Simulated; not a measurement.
# Band structure of MoSi₂N₄ bilayer

MoSi₂N₄ bilayer, with a = 2.886 Å in the plane. The bands below were calculated with the PBE functional (a plane-wave cutoff of 420 eV and 18 × 18 × 1 k-points). Zero is the top of the valence band.

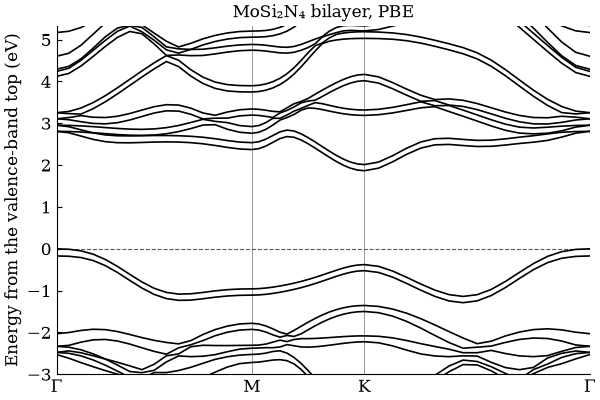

## Read from the plot

1. Where on the path does the valence band peak?
2. Where is the bottom of the conduction band?
3. Is the gap on this path direct, and how large is it?

## Answers

1. At Γ.
2. At K.
3. Indirect, 1.87 eV; the smallest vertical gap is 2.25 eV.

PBE as a rule gives too small a gap, so the measured one is probably larger. Spin–orbit coupling isn't included.

Cost of the run (SCF, bands and DOS, PBE-D3(BJ), Si2MoN4, 14 atoms, k-mesh 18×18×1, cutoff 420 eV): 1.9 min of wall time on 4 threads of Arm Neoverse N1, shared host.
